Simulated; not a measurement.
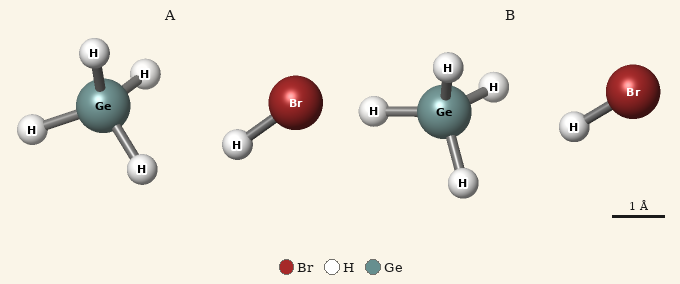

Two geometries of GeH₅Br (coarse preliminary run), drawn at one scale. One is the start of a relaxation, the other its converged end. A ball-and-stick model, seen at a tilt.

Level of theory: RKS PBE-D4/def2-SVP. Set-up: force threshold 0.03 eV/Å; at most 250 steps.

Which one is relaxed?

Answer. Structure A is the relaxed one. An H atom moves most after the best rigid fit: 0.48 Å. By element the largest moves are H 0.48 Å, Br 0.22 Å, Ge 0.12 Å. Near-neighbour distances that change, for instance: Ge–H 1.492 → 1.556 Å, Br–H 1.401 → 1.440 Å. Over 13 geometry steps the energy falls by 0.199 eV. The largest force component goes from 1.3 to 0.0094 eV/Å. The forces were under the threshold at step 6 (counted from 0), but the run went on from there. Cost: 7 s on 4 threads of AMD EPYC 7R43 64-Core (shared host).

Limits of the set-up: the start holds two separate molecules, 2.5 Å apart at their closest, whose relative position is a soft coordinate.
